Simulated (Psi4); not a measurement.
GaNH$_{3}$: energy and gradient calculation

GaNH$_{3}$, multiplicity 2, SMILES [NH2][GaH], computed with r2SCAN/def2-SVP, UKS (Psi4 1.11).

The geometry comes from this level: PBE0-D4/def2-TZVP.

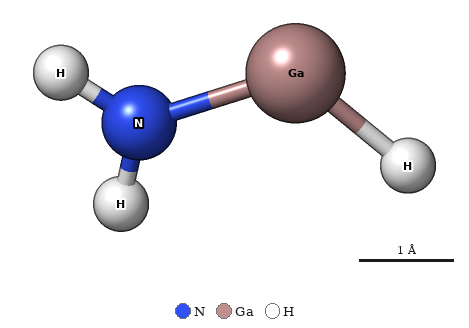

The structure as given in the input (ball-and-stick view, seen at a tilt). Sticks mark near contacts. Bond lengths as drawn: Ga–H 1.59 Å, Ga–N 1.83 Å and H–N 1.01 Å.

Key numbers

```tsv
quantity	value
outcome	converged
total energy	−1981.050127 hartree
basis functions	61
largest force	0.578 eV/Å
⟨S²⟩	0.755
dipole moment	1.37 D
hardware	1 thread of Intel Xeon (Granite Rapids), 64 GiB of memory available, shared host
wall time	10 s
peak memory	0.64 GiB
```

The input (gah3n.inp)
```
memory 1600 MB

molecule {
  0 2
  N     -0.211900    -0.684000     0.064700
  Ga     0.815500     0.782900     0.417000
  H     -0.946800    -0.701300    -0.625100
  H     -0.115200    -1.569300     0.532000
  H      0.508200     2.097900    -0.430100
  symmetry c1
}

set globals {
  basis     def2-SVP
  reference uks
  scf_type  df
  guess     sad
}

result = gradient("r2scan")
```

Run as:
```bash
psi4 -i gah3n.inp -o gah3n.out -n 1
```

Log
```
Psi4 1.11 release

gradient() will perform analytic gradient computation.

   => Loading Basis Set <=

    Name: DEF2-SVP
    Role: ORBITAL
    Keyword: BASIS

         ---------------------------------------------------------
                                   SCF
                              UKS Reference
                        1 Threads,   1525 MiB Core
         ---------------------------------------------------------

  ==> Geometry <==

    Molecular point group: c1
    Full point group: C1

    Geometry (in Angstrom), charge = 0, multiplicity = 2:

       Center              X                  Y                   Z               Mass
    ------------   -----------------  -----------------  -----------------  -----------------
         N           -0.824839142287    -1.198352364469    -0.274101045273    14.003074004430
         GA           0.202560857713     0.268547635531     0.078198954727    68.925573500000
         H           -1.559739142287    -1.215652364469    -0.963901045273     1.007825032230
         H           -0.728139142287    -2.083652364469     0.193198954727     1.007825032230
         H           -0.104739142287     1.583547635531    -0.768901045273     1.007825032230

  Running in c1 symmetry.

  Rotational constants: A =      5.00857  B =      0.34756  C =      0.32501 [cm^-1]
  Rotational constants: A = 150153.08461  B =  10419.73451  C =   9743.58766 [MHz]
  Nuclear repulsion =   95.419926874908640

  Charge       = 0
  Multiplicity = 2
  Electrons    = 41
  Nalpha       = 21
  Nbeta        = 20

  ==> Algorithm <==

  SCF Algorithm Type is DF.
  DIIS enabled.
  MOM disabled.
  Fractional occupation disabled.
  Guess Type is SAD.
  Energy threshold   = 1.00e-08
  Density threshold  = 1.00e-08
  Integral threshold = 1.00e-12

  ==> Primary Basis <==

  Basis Set: DEF2-SVP
    Blend: DEF2-SVP
    Number of shells: 27
    Number of basis functions: 61
    Number of Cartesian functions: 65
    Spherical Harmonics?: true
    Max angular momentum: 2

  ==> DFT Potential <==

   => LibXC <=

    Version 7.1.2

   => Composite Functional: R2SCAN <=

    r2SCAN Meta-GGA XC Functional  (0.1021/acs.jpclett.0c02405)

    Deriv               =              1
    GGA                 =           TRUE
    Meta                =           TRUE

    Exchange Hybrid     =          FALSE
    MP2 Hybrid          =          FALSE

   => Exchange Functionals <=

    1.0000   XC_MGGA_X_R2SCAN

   => Correlation Functionals <=

    1.0000   XC_MGGA_C_R2SCAN

   => LibXC Density Thresholds  <==

    XC_MGGA_C_R2SCAN:  1.00E-15
    XC_MGGA_X_R2SCAN:  1.00E-11

   => Molecular Quadrature <=

    Radial Scheme          =       TREUTLER
    Pruning Scheme         =           NONE
    Nuclear Scheme         =       TREUTLER

    Blocking Scheme        =         OCTREE
    BS radius alpha        =              1
    Pruning alpha          =              1
    Radial Points          =             75
    Spherical Points       =            302
    Total Points           =         109065
    Total Blocks           =            877
    Max Points             =            256
    Max Functions          =             61
    Weights Tolerance      =       1.00E-15

   => Loading Basis Set <=

    Name: (DEF2-SVP AUX)
    Role: JKFIT
    Keyword: DF_BASIS_SCF

  ==> Integral Setup <==

  DFHelper Memory: AOs need 0.013 GiB; user supplied 0.719 GiB.
  SCF_SUBTYPE=INCORE selected. In-core MEM_DF algorithm will be used.
  Using in-core AOs.

  ==> MemDFJK: Density-Fitted J/K Matrices <==

    J tasked:                   Yes
    K tasked:                    No
    wK tasked:                   No
    Memory [MiB]:               736
    Algorithm:                 Core
    Schwarz Cutoff:           1E-12
    Mask sparsity (%):       0.2687
    Fitting Condition:        1E-10

   => Auxiliary Basis Set <=

  Basis Set: (DEF2-SVP AUX)
    Blend: DEF2-UNIVERSAL-JKFIT
    Number of shells: 103
    Number of basis functions: 397
    Number of Cartesian functions: 524
    Spherical Harmonics?: true
    Max angular momentum: 5

  Cached 100.0% of DFT collocation blocks in 0.399 [GiB].

  Minimum eigenvalue in the overlap matrix is 2.4261329708E-02.
  Reciprocal condition number of the overlap matrix is 5.2401371567E-03.
    Using symmetric orthogonalization.

  ==> Pre-Iterations <==

  SCF Guess: Superposition of Atomic Densities via on-the-fly atomic UHF (no occupation information).

   -------------------------
    Irrep   Nso     Nmo
   -------------------------
     A         61      61
   -------------------------
    Total      61      61
   -------------------------

  ==> Iterations <==

                           Total Energy        Delta E     RMS |[F,P]|

   @DF-UKS iter SAD: -1977.63225101107787   -1.97763e+03   0.00000e+00
   @DF-UKS iter   1: -1979.21669819652880   -1.58445e+00   4.16721e-02 ADIIS/DIIS
   @DF-UKS iter   2: -1940.61270731807554    3.86040e+01   1.51064e-01 ADIIS
   @DF-UKS iter   3: -1978.71428551752274   -3.81016e+01   5.40220e-02 ADIIS/DIIS
   @DF-UKS iter   4: -1980.91619306686903   -2.20191e+00   9.33005e-03 ADIIS/DIIS
   @DF-UKS iter   5: -1980.87549701890316    4.06960e-02   9.46056e-03 ADIIS/DIIS
   @DF-UKS iter   6: -1981.04949144355828   -1.73994e-01   6.70070e-04 ADIIS/DIIS
   @DF-UKS iter   7: -1981.05007481910502   -5.83376e-04   1.60322e-04 ADIIS/DIIS
   @DF-UKS iter   8: -1981.05012507826564   -5.02592e-05   2.29534e-05 DIIS
   @DF-UKS iter   9: -1981.05012642827865   -1.35001e-06   7.96214e-06 DIIS
   @DF-UKS iter  10: -1981.05012668646282   -2.58184e-07   2.24263e-06 DIIS
   @DF-UKS iter  11: -1981.05012671953114   -3.30683e-08   6.39918e-07 DIIS
   @DF-UKS iter  12: -1981.05012672212729   -2.59615e-09   2.22809e-07 DIIS
   @DF-UKS iter  13: -1981.05012672231874   -1.91449e-10   5.15538e-08 DIIS
   @DF-UKS iter  14: -1981.05012672233033   -1.15961e-11   1.02689e-08 DIIS
   @DF-UKS iter  15: -1981.05012672232988    4.54747e-13   4.35999e-09 DIIS
  Energy and wave function converged.

  ==> Post-Iterations <==

   Electrons on quadrature grid:
      Nalpha   =   20.9999968842 ; deviation = -3.116e-06
      Nbeta    =   19.9999985218 ; deviation = -1.478e-06
      Ntotal   =   40.9999954061 ; deviation = -4.594e-06

   @Spin Contamination Metric:   5.210841850E-03
   @S^2 Expected:                7.500000000E-01
   @S^2 Observed:                7.552108418E-01
   @S   Expected:                5.000000000E-01
   @S   Observed:                5.000000000E-01

    Orbital Energies [Eh]
    ---------------------

    Alpha Occupied:

       1A   -371.929211     2A    -45.705063     3A    -40.440260
       4A    -40.438765     5A    -40.437214     6A    -14.153338
       7A     -5.427109     8A     -3.697926     9A     -3.692317
      10A     -3.688473    11A     -0.795164    12A     -0.740775
      13A     -0.739181    14A     -0.736313    15A     -0.735491
      16A     -0.724136    17A     -0.444380    18A     -0.420829
      19A     -0.310669    20A     -0.227942    21A     -0.179086

    Alpha Virtual:

      22A     -0.052088    23A      0.033443    24A      0.081280
      25A      0.117578    26A      0.142190    27A      0.144479
      28A      0.266329    29A      0.284776    30A      0.332970
      31A      0.340392    32A      0.347204    33A      0.417951
      34A      0.472939    35A      0.580238    36A      0.623321
      37A      0.705099    38A      0.786975    39A      0.807185
      40A      0.894098    41A      0.915966    42A      0.987148
      43A      1.282871    44A      1.551759    45A      1.598129
      46A      1.656403    47A      1.765018    48A      1.803997
      49A      1.823775    50A      2.038453    51A      2.047689
      52A      2.077730    53A      2.113645    54A      2.199291
      55A      2.296344    56A      2.415367    57A      2.493501
      58A      2.623370    59A      2.883803    60A      3.180210
      61A      3.380535

    Beta Occupied:

       1A   -371.928082     2A    -45.705368     3A    -40.440311
       4A    -40.437987     5A    -40.436937     6A    -14.152328
       7A     -5.426326     8A     -3.696767     9A     -3.690712
      10A     -3.688224    11A     -0.793518    12A     -0.737286
      13A     -0.735144    14A     -0.734555    15A     -0.731619
      16A     -0.721424    17A     -0.442205    18A     -0.404888
      19A     -0.292526    20A     -0.227510

    Beta Virtual:

      21A     -0.100026    22A     -0.027507    23A      0.047048
      24A      0.107391    25A      0.140824    26A      0.150247
      27A      0.156897    28A      0.290450    29A      0.301514
      30A      0.352395    31A      0.369435    32A      0.383850
      33A      0.435604    34A      0.501559    35A      0.588298
      36A      0.646340    37A      0.715178    38A      0.807690
      39A      0.808154    40A      0.905554    41A      0.922002
      42A      1.002177    43A      1.285389    44A      1.591876
      45A      1.630427    46A      1.663581    47A      1.787328
      48A      1.814722    49A      1.838478    50A      2.045889
      51A      2.051920    52A      2.084464    53A      2.116513
      54A      2.206553    55A      2.303398    56A      2.437034
      57A      2.496760    58A      2.625200    59A      2.890755
      60A      3.185336    61A      3.387950

    Final Occupation by Irrep:
              A
    DOCC [    20 ]
    SOCC [     1 ]
    NA   [    21 ]
    NB   [    20 ]

  @DF-UKS Final Energy: -1981.05012672232988

   => Energetics <=

    Nuclear Repulsion Energy =             95.4199268749086400
    One-Electron Energy =               -2950.2330453897648113
    Two-Electron Energy =                 956.8041570462885375
    DFT Exchange-Correlation Energy =     -83.0411652537621876
    Empirical Dispersion Energy =           0.0000000000000000
    VV10 Nonlocal Energy =                  0.0000000000000000
    Total Energy =                      -1981.0501267223298782

  UHF NO Occupations:
  HONO-2 :   19  A 1.9989776
  HONO-1 :   20  A 1.9986648
  HONO-0 :   21  A 1.0000000
  LUNO+0 :   22  A 0.0013352
  LUNO+1 :   23  A 0.0010224
  LUNO+2 :   24  A 0.0001426
  LUNO+3 :   25  A 0.0000618

Computation Completed

Properties will be evaluated at   0.000000,   0.000000,   0.000000 [a0]

Properties computed using the SCF density matrix

 Multipole Moments:

 ------------------------------------------------------------------------------------
     Multipole            Electronic (a.u.)      Nuclear  (a.u.)        Total (a.u.)
 ------------------------------------------------------------------------------------

 L = 1.  Multiply by 2.5417464519 to convert [e a0] to [Debye]
 Dipole X            :          3.2972251           -3.5661113           -0.2688862
 Dipole Y            :          2.8994408           -3.3622894           -0.4628486
 Dipole Z            :          1.8952166           -1.9542468           -0.0590301
 Magnitude           :                                                    0.5385287

 ------------------------------------------------------------------------------------

	total time  =          8 seconds =       0.13 minutes

         ------------------------------------------------------------
                                   SCF GRAD
         ------------------------------------------------------------

  ==> Geometry <==

    Molecular point group: c1
    Full point group: C1

    Geometry (in Angstrom), charge = 0, multiplicity = 2:

       Center              X                  Y                   Z               Mass
    ------------   -----------------  -----------------  -----------------  -----------------
         N           -0.824839142287    -1.198352364469    -0.274101045273    14.003074004430
         GA           0.202560857713     0.268547635531     0.078198954727    68.925573500000
         H           -1.559739142287    -1.215652364469    -0.963901045273     1.007825032230
         H           -0.728139142287    -2.083652364469     0.193198954727     1.007825032230
         H           -0.104739142287     1.583547635531    -0.768901045273     1.007825032230

  Nuclear repulsion =   95.419926874908640

  ==> Basis Set <==

  Basis Set: DEF2-SVP
    Blend: DEF2-SVP
    Number of shells: 27
    Number of basis functions: 61
    Number of Cartesian functions: 65
    Spherical Harmonics?: true
    Max angular momentum: 2

  ==> DFJKGrad: Density-Fitted SCF Gradients <==

    Gradient:                    1
    J tasked:                  Yes
    K tasked:                   No
    wK tasked:                  No
    Integrals threads:           1
    Memory [MiB]:             1144
    Schwarz Cutoff:          1E-12
    Fitting Condition:       1E-10

   => Auxiliary Basis Set <=

  Basis Set: (DEF2-SVP AUX)
    Blend: DEF2-UNIVERSAL-JKFIT
    Number of shells: 103
    Number of basis functions: 397
    Number of Cartesian functions: 524
    Spherical Harmonics?: true
    Max angular momentum: 5

  ==> DFT Potential <==

   => LibXC <=

    Version 7.1.2

   => Composite Functional: R2SCAN <=

    r2SCAN Meta-GGA XC Functional  (0.1021/acs.jpclett.0c02405)

    Deriv               =              1
    GGA                 =           TRUE
    Meta                =           TRUE

    Exchange Hybrid     =          FALSE
    MP2 Hybrid          =          FALSE

   => Exchange Functionals <=

    1.0000   XC_MGGA_X_R2SCAN

   => Correlation Functionals <=

    1.0000   XC_MGGA_C_R2SCAN

   => LibXC Density Thresholds  <==

    XC_MGGA_C_R2SCAN:  1.00E-15
    XC_MGGA_X_R2SCAN:  1.00E-11

   => Molecular Quadrature <=

    Radial Scheme          =       TREUTLER
    Pruning Scheme         =           NONE
    Nuclear Scheme         =       TREUTLER

    Blocking Scheme        =         OCTREE
    BS radius alpha        =              1
    Pruning alpha          =              1
    Radial Points          =             75
    Spherical Points       =            302
    Total Points           =         109065
    Total Blocks           =            877
    Max Points             =            256
    Max Functions          =             61
    Weights Tolerance      =       1.00E-15

  -Total Gradient:
     Atom            X                  Y                   Z
    ------   -----------------  -----------------  -----------------
       1       -0.005981433961    -0.009359823602    -0.001708060221
       2       -0.000413983303    -0.000004668579    -0.000408758046
       3        0.005903930616     0.000830339364     0.005238964685
       4       -0.000297434735     0.007304208841    -0.003363882306
       5        0.000237994195     0.001012243714    -0.000187414765

	total time  =          1 seconds =       0.02 minutes

    Psi4 run time: 0:00:09.11
```
